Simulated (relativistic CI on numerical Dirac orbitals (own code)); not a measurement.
## Relativistic CI calculation, with input and output: Rh⁴⁺

System: Rh⁴⁺.
Method: Dirac-Coulomb-Breit CI, KLI orbitals optimised for each configuration, model QED (radiative potential, 1s self-energy scaled to tabulated hydrogen-like ionisation energies), valence Slater integrals scaled by 0.8, Kramers-Heisenberg scattering through one core-hole configuration in a parametric crystal field (relativistic CI on numerical Dirac orbitals, in-house).

### The input
```
atom Rh  Z=45  charge=4  electrons=41
nucleus A=103  rms_radius_fm=4.4945
hamiltonian dirac-coulomb  breit=on  qed=on  c_scale=1
orbitals kli  potential=per-configuration
slater_scale 0.8
correlation none
mixing on
configurations
  [Kr] 4d5
  [He] 2s2 2p5 3s2 3p6 3d10 4s2 4p6 4d6
end
rixs L2,3 T=10 core_hole_width=0.96
crystal_field Oh 10Dq=56200
```

Hardware: 1 CPU thread, shared host.

The run was one of a batch that the task file lists, launched with:
```bash
python <driver script> task.json out
```

The program writes its results to a structured record and prints no log; tables and figures of this report are taken from that record.

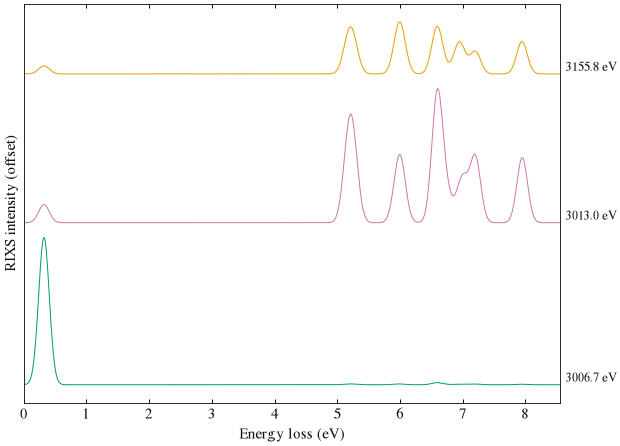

**Figure 1.** Resonant inelastic X-ray scattering at the L₂,₃ edge of Rh⁴⁺, [Kr] 4d⁵, in a field of Oh symmetry with 10Dq = 56,200 cm⁻¹, for three incident energies; the elastic line is left out and the lowest final levels are broadened by a Gaussian of 0.2 eV. Computed by the Kramers–Heisenberg formula on Dirac–Coulomb–Breit multiplets, Slater integrals scaled by 0.8, 10 K, core-hole width 0.96 eV, all polarisations summed. At 3006.7 eV the curve peaks at 0.32 eV; among the strongest single levels are 0.322 eV (Γ₈, S = 0.5, 100 %), 6.58 eV (Γ₈, S = 0.5, 1 %) and 7.20 eV (Γ₈, S = 0.5, 0 %). At 3013.0 eV the curve peaks at 0.32, 5.2, 6.0, 6.6, 7.2 and 7.9 eV; among the strongest single levels are 6.58 eV (Γ₈, S = 0.5, 67 %), 7.20 eV (Γ₈, S = 0.5, 44 %) and 5.24 eV (Γ₈, S = 1.5, 34 %). At 3155.8 eV the curve peaks at 0.32, 5.2, 6.0, 6.6, 6.9, 7.2 and 7.9 eV; among the strongest single levels are 6.58 eV (Γ₈, S = 0.5, 26 %), 7.94 eV (Γ₈, S = 0.5, 20 %) and 6.93 eV (Γ₇, S = 0.5, 18 %). Percentages refer to the strongest inelastic level of all.

### Results in brief

- outcome: converged
- CPU time: 2 s

### Remarks

To bear in mind: free-ion energies: absolute edge positions are off by a few eV from solids; atomic spin-orbit and Slater integrals without covalency.
